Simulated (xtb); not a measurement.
## BSiNH6O2: energy and gradient calculation

- system: BSiNH6O2, SMILES NB(O)O[SiH3]
- method: GFN-FF (xtb 6.7.1)

The geometry was optimised with GFN2-xTB.

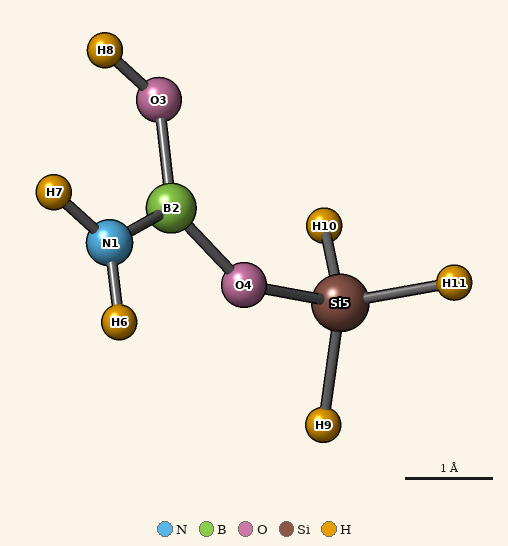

*The structure (ball-and-stick view, seen at a tilt; atoms are numbered from 1 in the order of the input).*

Bond lengths as drawn: B–N 1.41 Å, B–O 1.35 to 1.37 Å, H–N 1.00 Å, H–O 0.96 Å, H–Si 1.46 to 1.47 Å and O–Si 1.61 Å.

### Input (struc.xyz)
```
11

N      1.069460     1.516770    -0.779160
B      0.131570     0.762300    -0.043320
O     -0.834730     1.351730     0.723270
O      0.202310    -0.581250    -0.098690
Si    -0.513710    -1.955640     0.337260
H      1.773650     1.076340    -1.340860
H      1.100670     2.519160    -0.811720
H     -0.817070     2.306970     0.730190
H      0.625710    -2.861390     0.493030
H     -1.280200    -1.840030     1.578650
H     -1.392140    -2.351850    -0.768050
```

### File .CHRG
```
0
```

### File .UHF
```
0
```

Launched with:
```bash
xtb --gff --grad -- struc.xyz > out.txt
```

### The program's output
```
* xtb version 6.7.1
   ID    Z sym.   atoms
    1    7 N      1
    2    5 B      2
    3    8 O      3, 4
    4   14 Si     5
    5    1 H      6-11

           -------------------------------------------------
          |                Calculation Setup                |
           -------------------------------------------------

          program call               : xtb --gff --grad -- struc.xyz
          coordinate file            : struc.xyz
          omp threads                :                     1

          charge from .CHRG file: 0

          ==================== Thresholds ====================
          CN  :   150.00000
          rep :   500.00000
          disp:  2500.00000
          HB1 :   250.00000
          HB2 :   450.00000

          Pauling EN used:
          Z : 1  EN :  2.20
          Z : 5  EN :  2.04
          Z : 7  EN :  3.04
          Z : 8  EN :  3.44
          Z :14  EN :  1.90
          electric field strengths (au): 0.000

           -------------------------------------------------
          |           Force Field Initialization            |
           -------------------------------------------------

          distances ...
          ----------------------------------------
          generating topology and atomic info file ...
          pair mat ...
          computing topology distances matrix with Floyd-Warshall algo ...
          making topology EEQ charges ...
          #fragments for EEQ constrain: 1
          ----------------------------------------
          generating topology and atomic info file ...
          pair mat ...
          computing topology distances matrix with Floyd-Warshall algo ...
          making topology EEQ charges ...
          #fragments for EEQ constrain: 1
          rings ...
          # BATM   44
          # H in HB   6

  atom   neighbors  erfCN metchar sp-hybrid imet pi  qest     coordinates
    1  N       3    2.79   0.00         3    0    1  -0.324    2.020987    2.866280   -1.472399
    2  B       3    2.82   0.02         2    0    1   0.325    0.248631    1.440538   -0.081863
    3  O       2    1.92   0.00         3    0    1  -0.444   -1.577411    2.554399    1.366782
    4  O       2    1.92   0.00         3    0    1  -0.368    0.382310   -1.098403   -0.186497
    5  Si      4    3.48   0.04         3    0    0   0.218   -0.970771   -3.695624    0.637329
    6  H       1    0.98   0.00         0    0    0   0.154    3.351713    2.033988   -2.533858
    7  H       1    0.98   0.00         0    0    0   0.154    2.079965    4.760522   -1.533928
    8  H       1    0.98   0.00         0    0    0   0.243   -1.544039    4.359541    1.379859
    9  H       1    0.96   0.01         0    0    0   0.015    1.182421   -5.407243    0.931692
   10  H       1    0.96   0.01         0    0    0   0.015   -2.419227   -3.477153    2.983216
   11  H       1    0.96   0.01         0    0    0   0.015   -2.630763   -4.444352   -1.451404

          #atoms :   11
          #bonds :   10
          #angl  :   14
          #tors  :   13
          #nmol  :   1
          #optfrag :   1
           -------------------------------------------------
          |                   G F N - F F                   |
          |          A general generic force-field          |
          |                  Version 1.0.3                  |
           -------------------------------------------------
          Number of HB bonds (bound hydrogen)     21
          Number of HB bonds (unbound hydrogen)   15
          Number of XB bonds                      0

 E+G (total)                   0 d,  0 h,  0 min,  0.000 sec
 distance/D3 list               ...        0 min,  0.000 sec (  1.291%)
 non bonded repulsion           ...        0 min,  0.000 sec (  6.239%)
 dCN                            ...        0 min,  0.000 sec (  8.045%)
 EEQ energy and q               ...        0 min,  0.000 sec ( 10.133%)
 D3                             ...        0 min,  0.000 sec (  9.678%)
 EEQ gradient                   ...        0 min,  0.000 sec (  2.373%)
 bonds                          ...        0 min,  0.000 sec (  7.682%)
 bend and torsion               ...        0 min,  0.000 sec (  9.426%)
 bonded ATM                     ...        0 min,  0.000 sec (  3.514%)
 HB/XB (incl list setup)        ...        0 min,  0.000 sec ( 32.643%)

         :::::::::::::::::::::::::::::::::::::::::::::::::::::
         ::                     SUMMARY                     ::
         :::::::::::::::::::::::::::::::::::::::::::::::::::::
         :: total energy              -1.319743738539 Eh    ::
         :: gradient norm              0.045098731173 Eh/a0 ::
         ::.................................................::
         :: bond energy               -1.281397981088 Eh    ::
         :: angle energy               0.025410005939 Eh    ::
         :: torsion energy             0.000123623695 Eh    ::
         :: repulsion energy           0.083487086215 Eh    ::
         :: electrostat energy        -0.143754544778 Eh    ::
         :: dispersion energy         -0.004073675179 Eh    ::
         :: HB energy                 -0.000000000141 Eh    ::
         :: XB energy                  0.000000000000 Eh    ::
         :: bonded atm energy          0.000461746797 Eh    ::
         :: external energy            0.000000000000 Eh    ::
         :: add. restraining           0.000000000000 Eh    ::
         :: total charge               0.000000000000 e     ::
         :::::::::::::::::::::::::::::::::::::::::::::::::::::

           -------------------------------------------------
          |                Property Printout                |
           -------------------------------------------------

molecular dipole:
                 x           y           z       tot (Debye)
 q only:        0.127      -0.120      -0.163       0.608

           -------------------------------------------------
          | TOTAL ENERGY               -1.319743738539 Eh   |
          | GRADIENT NORM               0.045098731173 Eh/α |
           -------------------------------------------------
########################################################################
[WARNING] Runtime exception occurred
-1- gfnff_setup: Could not read topology file.
########################################################################

------------------------------------------------------------------------
------------------------------------------------------------------------
 total:
 *  cpu-time:     0 d,  0 h,  0 min,  0.002 sec
 * ratio c/w:     1.000 speedup
 SCF:
 *  cpu-time:     0 d,  0 h,  0 min,  0.000 sec
 * ratio c/w:     0.995 speedup
```

### Standard error
```
normal termination of xtb
```

### Key numbers

| quantity | value |
| --- | --- |
| outcome | converged |
| total energy | −1.319744 hartree |
| dispersion energy | −0.004074 hartree |
| largest force | 1.456 eV/Å |
| dipole moment | 0.61 D |
| hardware | 1 thread of Arm Neoverse V2, 128 GiB of memory available, shared host |
| peak memory | 0.076 GiB |
